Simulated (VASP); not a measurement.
**TlBi2: structure and properties in VASP**

What structure does TlBi2 take at this level, and what are its properties? The steps: full relaxation (rev-vdW-DF2), second relaxation, single point with fields (rev-vdW-DF2), band structure (rev-vdW-DF2), density of states (rev-vdW-DF2), vibrations at Γ (rev-vdW-DF2), optical spectrum (rev-vdW-DF2), volume scan with rev-vdW-DF2 and fit for rev-vdW-DF2. The start is a computed cell from the Materials Project.

Main program and level: VASP 6.6.1; rev-vdW-DF2; plane waves and PAW (Tl_d, Bi_d).

### Step 1. Starting point

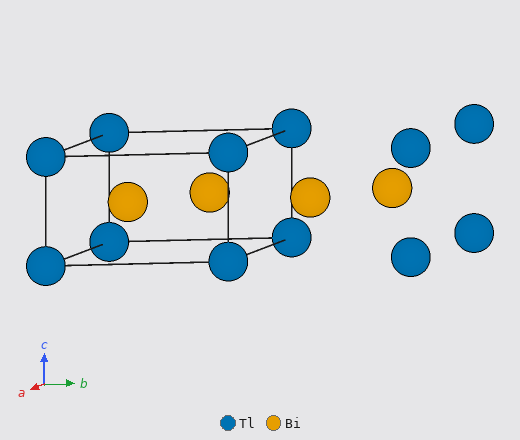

The cell as given, slightly off an axis (thallium blue, bismuth orange). 1×2×1 cells are drawn. Some periodic images of atoms are drawn too.

Structure file:

```xyz
3
Lattice="5.7087 0.0000 0.0000 -2.8543 4.9438 0.0000 0.0000 0.0000 3.3938" Properties=species:S:1:pos:R:3 pbc="T T T"
Tl    0.0000    0.0000    0.0000
Bi    2.8543    1.6479    1.6969
Bi    0.0000    3.2959    1.6969
```

### Step 2. Full relaxation (rev-vdW-DF2)

The start need not lie at this functional's minimum. ISIF = 3 frees volume, shape and positions, and EDIFFG sets the threshold on forces and stress at which the search stops. rev-vdW-DF2 revises the exchange of vdW-DF2 for solids. LUSE_VDW switches on a nonlocal correlation term for dispersion.

The input, INCAR:

```
SYSTEM = TlBi2
PREC = Accurate
ENCUT = 400
EDIFF = 1E-06
NELM = 100
ISMEAR = 1
SIGMA = 0.2
LREAL = .FALSE.
ALGO = Normal
GGA = MK
AGGAC = 0
LUSE_VDW = .TRUE.
PARAM1 = 0.1234
PARAM2 = 0.711357
ZAB_VDW = -1.8867
LASPH = .TRUE.
NBANDS = 27
LORBIT = 11
LWAVE = .FALSE.
LCHARG = .FALSE.
KPAR = 2
IBRION = 2
NSW = 60
ISIF = 3
EDIFFG = -0.01
```

The input, POSCAR:

```
TlBi2
1.0
    5.7086645028      0.0000000000      0.0000000000
   -2.8543322514      4.9438484811      0.0000000000
    0.0000000000      0.0000000000      3.3937555800
Tl Bi
1 2
Direct
    0.0000000000      0.0000000000      0.0000000000
    0.6666666700      0.3333333300      0.5000000000
    0.3333333300      0.6666666700      0.5000000000
```

The input, KPOINTS:

```
Automatic mesh
0
Gamma
5 5 7
0 0 0
```

The projector-augmented-wave data sets are Tl_d and Bi_d (PBE family, release 64).

Command:

```bash
$ mpirun -np 2 vasp_std
```

What it wrote:

```text
[banner, memory and clock lines left out]
running    2 mpi-ranks, on    1 nodes
 distrk:  each k-point on    1 cores,    2 groups
 distr:  one band on    1 cores,    1 groups

 POSCAR found type information on POSCAR TlBi
 POSCAR found :  2 types and       3 ions
|                                                                             |
|               ----> ADVICE to this user running VASP <----                  |
|                                                                             |
|     You have switched on vdW-DFT.                                           |
|     This routine was written and supplied by Jiri Klimes. We recommend      |
|     that you carefully read and cite the following publications:            |
|       J. Klimes, D.R. Bowler, A. Michelides                                 |
|          J. Phys.: Cond Matt. 22 022201 (2010)                              |
|       J. Klimes, D.R. Bowler, A. Michelides                                 |
|          Phys. Rev. B. 83, 195131 (2011)                                    |
|     and references therein.                                                 |
|                                                                             |

|                                                                             |
|               ----> ADVICE to this user running VASP <----                  |
|                                                                             |
|     You enforced a specific xc type in the INCAR file but a different       |
|     [... a line on the potential file left out ...]
|     I HOPE YOU KNOW WHAT YOU ARE DOING!                                     |
|                                                                             |

 LDA part: xc-table for (Slater+PW92), standard interpolation
 POSCAR, INCAR and KPOINTS ok, starting setup
 FFT: planning ... GRIDC
 FFT: planning ... GRID_SOFT
 FFT: planning ... GRID
 WAVECAR not read
 entering main loop
       N       E                     dE             d eps       ncg     rms          rms(c)
DAV:   1     0.397411906949E+03    0.39741E+03   -0.19454E+04  1080   0.151E+03
DAV:   2     0.307807263240E+02   -0.36663E+03   -0.36101E+03  1116   0.430E+02
DAV:   3    -0.428436629685E+00   -0.31209E+02   -0.30773E+02  1265   0.145E+02
DAV:   4    -0.150153720519E+01   -0.10731E+01   -0.10702E+01  1243   0.278E+01
DAV:   5    -0.154870455552E+01   -0.47167E-01   -0.47163E-01  1416   0.539E+00    0.200E+00
DAV:   6    -0.152778504921E+01    0.20920E-01   -0.57788E-02  1233   0.205E+00    0.138E+00
DAV:   7    -0.152414673576E+01    0.36383E-02   -0.26127E-02  1157   0.144E+00    0.433E-01
DAV:   8    -0.152403683227E+01    0.10990E-03   -0.28977E-03  1169   0.419E-01    0.355E-02
DAV:   9    -0.152405097645E+01   -0.14144E-04   -0.14316E-04  1458   0.764E-02    0.171E-02
DAV:  10    -0.152405574738E+01   -0.47709E-05   -0.22058E-05  1198   0.482E-02    0.329E-03
DAV:  11    -0.152405537783E+01    0.36956E-06   -0.14253E-06   642   0.136E-02
   1 F= -.15240554E+01 E0= -.15217227E+01  d E =-.152406E+01
 curvature:   0.00 expect dE= 0.000E+00 dE for cont linesearch  0.000E+00
 trial: gam= 0.00000 g(F)=  0.385E-42 g(S)=  0.187E-01 ort = 0.000E+00 (trialstep = 0.100E+01)
 search vector abs. value=  0.187E-01
 bond charge predicted
       N       E                     dE             d eps       ncg     rms          rms(c)
DAV:   1    -0.171166177959E+01   -0.18761E+00   -0.55870E+00  1233   0.208E+01    0.204E+00
DAV:   2    -0.157838993324E+01    0.13327E+00   -0.25574E-01  1252   0.527E+00    0.102E+00
DAV:   3    -0.153554673667E+01    0.42843E-01   -0.11774E-01  1306   0.352E+00    0.344E-01
DAV:   4    -0.153516947048E+01    0.37727E-03   -0.11232E-02  1143   0.842E-01    0.719E-02
DAV:   5    -0.153516723825E+01    0.22322E-05   -0.82759E-04  1434   0.203E-01    0.308E-02
DAV:   6    -0.153517203451E+01   -0.47963E-05   -0.68370E-05  1176   0.684E-02    0.551E-03
DAV:   7    -0.153517179983E+01    0.23468E-06   -0.41984E-06  1168   0.175E-02
   2 F= -.15351718E+01 E0= -.15333594E+01  d E =-.111164E-01
[...]
3 F= -.15353523E+01 E0= -.15336549E+01  d E =-.112969E-01
[...]
4 F= -.15355634E+01 E0= -.15338797E+01  d E =-.211104E-03
 trial-energy change:   -0.000211  1 .order   -0.000200   -0.000582    0.000182
 step:   0.7975(harm=  0.7823)  dis= 0.00000  next Energy=    -1.535584 (dE=-0.231E-03)
 bond charge predicted
       N       E                     dE             d eps       ncg     rms          rms(c)
DAV:   1    -0.153615559790E+01   -0.59208E-03   -0.15490E-02  1224   0.141E+00    0.126E-01
DAV:   2    -0.153567393328E+01    0.48166E-03   -0.10088E-03  1186   0.372E-01    0.506E-02
DAV:   3    -0.153558041531E+01    0.93518E-04   -0.35502E-04  1306   0.210E-01    0.205E-02
DAV:   4    -0.153558194182E+01   -0.15265E-05   -0.22972E-05  1160   0.322E-02    0.309E-03
DAV:   5    -0.153558204786E+01   -0.10604E-06   -0.37891E-06   960   0.188E-02
   5 F= -.15355820E+01 E0= -.15338939E+01  d E =-.229726E-03
 curvature:  -0.40 expect dE=-0.429E-07 dE for cont linesearch -0.250E-07
 trial: gam= 0.00000 g(F)=  0.160E-41 g(S)=  0.107E-06 ort =-0.603E-05 (trialstep = 0.981E+00)
 search vector abs. value=  0.107E-06
 reached required accuracy - stopping structural energy minimisation
```

Elapsed: 2.5 min, on 2 MPI ranks of Intel Xeon 6975P-C (Granite Rapids), shared host; peak memory 0.86 GiB; 5 min of CPU time.

The logs omit lines about the potential files and the build; timing stands in the text.

Parts of OUTCAR (step 2):

```text
ion  position               nearest neighbor table
   1  0.000  0.000  0.000-   2 3.71   3 3.71   2 3.71   3 3.71   3 3.71   3 3.71   2 3.71   2 3.71
                             2 3.71   2 3.71   3 3.71   3 3.71
   2  0.667  0.333  0.500-   3 3.30   3 3.30   3 3.30   1 3.71   1 3.71   1 3.71   1 3.71   1 3.71
                             1 3.71
   3  0.333  0.667  0.500-   2 3.30   2 3.30   2 3.30   1 3.71   1 3.71   1 3.71   1 3.71   1 3.71
                             1 3.71

  LATTYP: Found a hexagonal cell.
 ALAT       =     5.7086645028
 C/A-ratio  =     0.5944920355

 Subroutine GETGRP returns: Found 24 space group operations
 (whereof 24 operations were pure point group operations)

The static configuration has the point symmetry D_6h.

 Found     20 irreducible k-points:

   k-points           NKPTS =     20   k-points in BZ     NKDIM =     20   number of bands    NBANDS=     27

   dimension x,y,z NGX =    40 NGY =   40 NGZ =   24
   dimension x,y,z NGXF=    80 NGYF=   80 NGZF=   48

   ENCUT  =  400.0 eV  29.40 Ry    5.42 a.u.   9.31  9.31  5.53*2*pi/ulx,y,z

   NELECT =      43.0000    total number of electrons

 k-points in reciprocal lattice and weights: Automatic mesh
   0.00000000  0.00000000  0.00000000       0.006
   0.20000000  0.00000000  0.00000000       0.034
   0.40000000  0.00000000  0.00000000       0.034
   0.20000000  0.20000000  0.00000000       0.034
   0.40000000  0.20000000  0.00000000       0.034
   0.00000000  0.00000000  0.14285714       0.011
   0.20000000  0.00000000  0.14285714       0.069
   0.40000000  0.00000000  0.14285714       0.069
   0.20000000  0.20000000  0.14285714       0.069
[...]
0.20000000  0.20000000  0.42857143       0.069
   0.40000000  0.20000000  0.42857143       0.069

 average (electrostatic) potential at core
       1 -82.6331       2-104.0133       3-104.0133

 E-fermi :   6.7884

 k-point     1 :       0.0000    0.0000    0.0000
  band No.  band energies     occupation
    ...
     18       0.7633      2.00000
     19       3.7619      2.00000
     20       3.7619      2.00000
     21       5.0216      2.00000
     22       5.0216      2.00000
     23       9.5202     -0.00000
     24      12.5248      0.00000
     25      13.2300      0.00000
     26      13.2300      0.00000
     27      13.9809      0.00000

 k-point     2 :       0.2000    0.0000    0.0000
  band No.  band energies     occupation
    ...
     18       0.3251      2.00000
     19       3.1090      2.00000
     20       3.8825      2.00000
     21       6.1332      2.00004
     22       6.6449      1.93152
     23       9.7560     -0.00000
     24      11.1054      0.00000
     25      12.1852      0.00000
     26      12.4429      0.00000
     27      14.1542      0.00000

 k-point     3 :       0.4000    0.0000    0.0000
  band No.  band energies     occupation
    ...
     16      -4.3342      2.00000
     17      -3.8883      2.00000
     18      -0.2767      2.00000
     19       2.5665      2.00000
     20       5.3810      2.00000
     21       7.7503     -0.00000
     22       7.9859     -0.00000
     23       9.6368     -0.00000
     24      10.3511     -0.00000
     25      10.4934     -0.00000
    ...

Total vdW correction in eV:      6.9139441

  Total       -0.0014058     -0.0014058      0.0016416     -0.0000000      0.0000000     -0.0000000
  in kB       -0.0237733     -0.0237733      0.0277616     -0.0000000      0.0000000     -0.0000000
  external PRESSURE =      -0.0065950 kB  Pullay stress =       0.0000000 kB

  energy-cutoff  :      400.00
  volume of cell :       94.74
      direct lattice vectors                 reciprocal lattice vectors
     5.733079113  0.000000000  0.000000000     0.174426339  0.100705094  0.000000000
    -2.866539557  4.964992154  0.000000000    -0.000000000  0.201410187  0.000000000
    -0.000000000 -0.000000000  3.328339216    -0.000000000 -0.000000000  0.300450145

 POSITION                                       TOTAL-FORCE (eV/Angst)
 -----------------------------------------------------------------------------------
     -0.00000      0.00000      0.00000        -0.000000      0.000000     -0.000000
      2.86654      1.65500      1.66417        -0.000000      0.000000     -0.000000
     -0.00000      3.30999      1.66417         0.000000     -0.000000      0.000000
 -----------------------------------------------------------------------------------
    total drift:                                0.000000     -0.000000      0.000000

  FREE ENERGIE OF THE ION-ELECTRON SYSTEM (eV)
  ---------------------------------------------------
  free  energy   TOTEN  =        -1.5355820479 eV

  energy  without entropy=       -1.5305175239  energy(sigma->0) =       -1.53389387

Total vdW correction in eV:      6.9139359

 reached required accuracy - stopping structural energy minimisation

 total charge
# of ion       s       p       d       tot
------------------------------------------
    1        1.224   0.324   9.641  11.190
    2        1.539   1.308   9.911  12.757
    3        1.539   1.308   9.911  12.757
--------------------------------------------------
tot          4.301   2.940  29.463  36.704

[... 3 further parts left out ...]
```

CONTCAR:

```
TlBi2
   1.00000000000000
     5.7330791133844405    0.0000000000000000    0.0000000000000000
    -2.8665395566922203    4.9649921540895372    0.0000000000000000
    -0.0000000000000000   -0.0000000000000000    3.3283392156723006
  Tl              Bi
     1     2
Direct
     0.0000000000000000    0.0000000000000000    0.0000000000000000
     0.6666666699999979    0.3333333300000021    0.5000000000000000
     0.3333333300000021    0.6666666699999979    0.5000000000000000
```

This run has no spin polarisation. Its electron count is odd, so without a moment it is a metal by construction. The k-mesh is coarse for a metal. The PAW data sets were made with PBE, which is usual practice but a small mismatch for other functionals. The run keeps the 24 symmetry operations of its start, so it cannot find a distortion of lower symmetry.

Step by step:

```
step  energy less that of the first step (eV)  largest force (eV/Å)  pressure (GPa)  volume (Å³)
   1                                   0.0000                0.0000           -0.43        95.78
   2                                  -0.0111                0.0000            0.08        94.57
   3                                  -0.0113                0.0000            0.17        94.41
   4                                  -0.0115                0.0000           -0.05        94.83
   5                                  -0.0115                0.0000            0.00        94.74
```

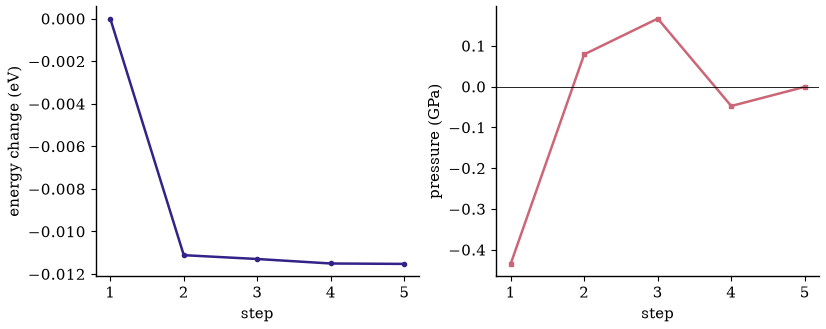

Energy and pressure along the relaxation.

```
conventional cell, symmetrised  before  after  change
                         a (Å)   5.709  5.733  +0.4 %
                         b (Å)   5.709  5.733  +0.4 %
                         c (Å)   3.394  3.328  -1.9 %
              volume (Å³/atom)   31.93  31.58  -1.1 %
```

Final coordinates:

```
Tl Bi
1.0
     5.73308    0.00000    0.00000
    -2.86654    4.96499    0.00000
     0.00000    0.00000    3.32834
Tl Bi
1 2
Direct
  0.00000 0.00000 0.00000
  0.66667 0.33333 0.50000
  0.33333 0.66667 0.50000
```

This step gave:

- electrons: 43
- bands: 27
- irreducible k-points: 20
- symmetry operations: 24
- free energy (TOTEN): -1.536 eV
- energy at zero smearing: -1.534 eV
- Fermi energy: 6.788 eV
- pressure: -6.59e-4 GPa
- metallic: yes
- SCF cycles over all ionic steps: 36

It ends with forces that vanish by symmetry and a pressure of 0.00 GPa.

### Step 3. Second relaxation

The basis stayed that of the start cell while the cell moved. A rerun from the cell reached resets it; the error of the finite cutoff stays.

INCAR is that of step 2.

The input, POSCAR:

```
TlBi2
1.0
    5.7330791134      0.0000000000      0.0000000000
   -2.8665395567      4.9649921541      0.0000000000
    0.0000000000      0.0000000000      3.3283392157
Tl Bi
1 2
Direct
    0.0000000000      0.0000000000      0.0000000000
    0.6666666700      0.3333333300      0.5000000000
    0.3333333300      0.6666666700      0.5000000000
```

KPOINTS is that of step 2.

Command:

```bash
$ mpirun -np 2 vasp_std
```

What it wrote:

```text
[banner, memory and clock lines left out]
running    2 mpi-ranks, on    1 nodes
 distrk:  each k-point on    1 cores,    2 groups
 distr:  one band on    1 cores,    1 groups

 POSCAR found type information on POSCAR TlBi
 POSCAR found :  2 types and       3 ions
 [... a notice as in an earlier step ...]

 [... a notice as in an earlier step ...]

 LDA part: xc-table for (Slater+PW92), standard interpolation
 POSCAR, INCAR and KPOINTS ok, starting setup
 FFT: planning ... GRIDC
 FFT: planning ... GRID_SOFT
 FFT: planning ... GRID
 WAVECAR not read
 entering main loop
       N       E                     dE             d eps       ncg     rms          rms(c)
DAV:   1     0.394128091583E+03    0.39413E+03   -0.19690E+04  1080   0.151E+03
DAV:   2     0.313414579323E+02   -0.36279E+03   -0.35730E+03  1092   0.426E+02
DAV:   3    -0.484600342781E+00   -0.31826E+02   -0.31415E+02  1304   0.145E+02
DAV:   4    -0.151785387081E+01   -0.10333E+01   -0.10302E+01  1220   0.273E+01
DAV:   5    -0.156046032824E+01   -0.42606E-01   -0.42598E-01  1410   0.525E+00    0.209E+00
DAV:   6    -0.153906035485E+01    0.21400E-01   -0.56787E-02  1241   0.204E+00    0.144E+00
DAV:   7    -0.153526764332E+01    0.37927E-02   -0.26661E-02  1171   0.147E+00    0.434E-01
DAV:   8    -0.153510897762E+01    0.15867E-03   -0.29989E-03  1159   0.428E-01    0.334E-02
DAV:   9    -0.153512650831E+01   -0.17531E-04   -0.14149E-04  1469   0.731E-02    0.173E-02
DAV:  10    -0.153513126990E+01   -0.47616E-05   -0.20882E-05  1215   0.465E-02    0.451E-03
DAV:  11    -0.153513088529E+01    0.38460E-06   -0.13627E-06   599   0.131E-02
   1 F= -.15351309E+01 E0= -.15334444E+01  d E =-.153513E+01
 curvature:   0.00 expect dE= 0.000E+00 dE for cont linesearch  0.000E+00
 trial: gam= 0.00000 g(F)=  0.352E-42 g(S)=  0.878E-05 ort = 0.000E+00 (trialstep = 0.100E+01)
 search vector abs. value=  0.878E-05
 reached required accuracy - stopping structural energy minimisation
```

Elapsed: 34 s, on 2 MPI ranks; peak memory 0.84 GiB.

OUTCAR, selected parts (step 3):

```text
  LATTYP: Found a hexagonal cell.
 ALAT       =     5.7330791134
 C/A-ratio  =     0.5805500238

The static configuration has the point symmetry D_6h.

 Found     20 irreducible k-points:

   ENCUT  =  400.0 eV  29.40 Ry    5.42 a.u.   9.35  9.35  5.43*2*pi/ulx,y,z

   NELECT =      43.0000    total number of electrons

 E-fermi :   6.7883

 k-point     1 :       0.0000    0.0000    0.0000
  band No.  band energies     occupation
    ...
     18       0.7633      2.00000
     19       3.7618      2.00000
     20       3.7618      2.00000
     21       5.0216      2.00000
     22       5.0216      2.00000
     23       9.5202     -0.00000
     24      12.5249      0.00000
     25      13.2300      0.00000
     26      13.2300      0.00000
     27      13.9810      0.00000

 k-point     2 :       0.2000    0.0000    0.0000
  band No.  band energies     occupation
    ...
     18       0.3251      2.00000
     19       3.1090      2.00000
     20       3.8824      2.00000
     21       6.1331      2.00004
     22       6.6449      1.93151
     23       9.7560     -0.00000
     24      11.1054      0.00000
     25      12.1853      0.00000
     26      12.4429      0.00000
     27      14.1543      0.00000

Total vdW correction in eV:      6.9139097

  Total       -0.0050828     -0.0050828     -0.0222396      0.0000000      0.0000000      0.0000000
  in kB       -0.0859564     -0.0859564     -0.3761009      0.0000000      0.0000000      0.0000000
  external PRESSURE =      -0.1826712 kB  Pullay stress =       0.0000000 kB

  energy-cutoff  :      400.00
  volume of cell :       94.74
      direct lattice vectors                 reciprocal lattice vectors
     5.733079113  0.000000000  0.000000000     0.174426339  0.100705094  0.000000000
    -2.866539557  4.964992154  0.000000000     0.000000000  0.201410187  0.000000000
     0.000000000  0.000000000  3.328339216     0.000000000  0.000000000  0.300450145

 POSITION                                       TOTAL-FORCE (eV/Angst)
 -----------------------------------------------------------------------------------
      0.00000      0.00000      0.00000        -0.000000      0.000000      0.000000
      2.86654      1.65500      1.66417         0.000000      0.000000      0.000000
     -0.00000      3.30999      1.66417        -0.000000      0.000000      0.000000
 -----------------------------------------------------------------------------------
    total drift:                                0.000000     -0.000000      0.000000

  FREE ENERGIE OF THE ION-ELECTRON SYSTEM (eV)
  ---------------------------------------------------
  free  energy   TOTEN  =        -1.5351308853 eV

  energy  without entropy=       -1.5300715047  energy(sigma->0) =       -1.53344443

Total vdW correction in eV:      6.9139175

[... 5 parts as in an earlier step ...]

[... 7 further parts left out ...]
```

CONTCAR:

```
TlBi2
   1.00000000000000
     5.7330791133999996    0.0000000000000000    0.0000000000000000
    -2.8665395566999998    4.9649921540999999    0.0000000000000000
     0.0000000000000000    0.0000000000000000    3.3283392156999998
  Tl              Bi
     1     2
Direct
     0.0000000000000000    0.0000000000000000    0.0000000000000000
     0.6666666699999979    0.3333333300000021    0.5000000000000000
     0.3333333300000021    0.6666666699999979    0.5000000000000000
```

Little changed from the start: no atom moved by 0.005 Å and no cell edge by 0.1 %.

This step gave:

| Property | Result |
| --- | --- |
| free energy (TOTEN) | -1.535 eV |
| energy at zero smearing | -1.533 eV |
| pressure | -0.01827 GPa |
| SCF cycles over all ionic steps | 11 |

It ends with forces that vanish by symmetry and a pressure of -0.02 GPa. The volume moved by under 0.01 %: the run met its threshold at the first step.

[end of part 1 of 5]

[Lines on the potential files, build, host, timing and source positions are cut from VASP's logs without a mark.]

[Logs are printed without paths, hosts, clocks, repeated set-up lines and the standing remarks that a program may print on its own settings, such as how far it seeks lower states.]

[Hosts, paths, dates, database ids (printed as entryN), source tags and the programs' standing remarks are cut or masked in the printed files.]

[A measured line is paired with the nearest computed mode of its activity, which favours agreement.]

[In band tables of VASP the shares of atoms and orbitals are scaled to a sum of 1 inside the atoms' spheres.]
